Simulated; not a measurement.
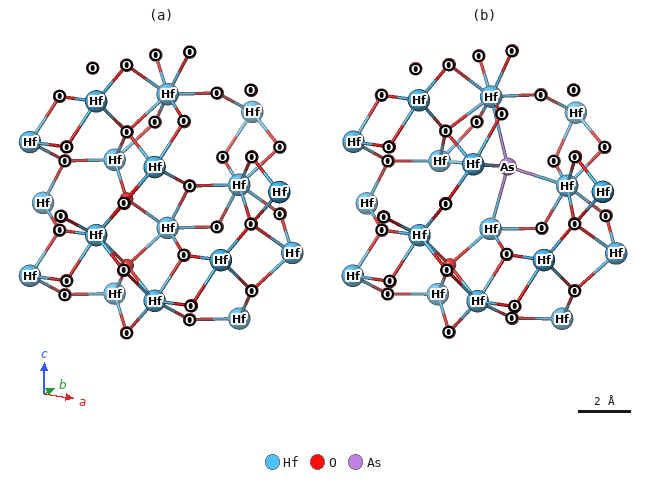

Left: perfect HfO₂. Right: the same region with a pair of point defects, after relaxing the atoms in a supercell of 96 sites. The picture is a ball-and-stick view of the atoms within 6.0 Å of one point, in a slice 5.0 Å thick across the line of sight, seen slightly off an axis.

Level of theory: DFT, PBEsol, PAW, plane waves. Settings: plane-wave cutoff 420 eV; k-point mesh 1 × 1 × 1; mesh shifted by (0.25, 0.25, 0.25); collinear spin. Fermi-Dirac smearing of 0.01 eV. A uniform background neutralises the charged cell. The axes drawn are those of the host's conventional cell.

**What kind of defect was made?**

An oxygen atom is replaced by arsenic and an oxygen atom is taken out (a vacancy), the two sites 2.5 Å apart.

The charge state of the cell is −1.

**How does the lattice respond?**

In the host the O atom has 3 Hf at 2.04 to 2.13 Å; the As atom ends with 4 Hf at 2.43 to 2.82 Å, 5 O at 2.75 to 2.87 Å. Around the empty O site the host had 4 Hf at 2.13 to 2.24 Å, 2 O at 2.53 to 2.55 Å; after relaxation the nearest atoms are 4 Hf at 2.13 to 2.37 Å, 1 O at 2.54 Å. Of the host's atoms, an oxygen atom moves furthest from its site, by 0.49 Å. The As atom itself moves 0.90 Å from where it was put. The cell ends without a net magnetic moment.

Limits of the set-up: the cell is charged, on a uniform background, and energies carry no finite-size correction.

Cost: the PBEsol relaxation behind this (95 atoms in its input) needed 15 s of wall time on one NVIDIA GB200 GPU, with 8 threads of Arm Neoverse V2. The command was `dft run in.yaml --threads 8 --pin off --max-ram 118750MiB --runs-dir r --events-out ev --progress --plain --backend cuda --devices 0, --max-vram 170GiB`. The machine was shared with other jobs. The program was a development build.
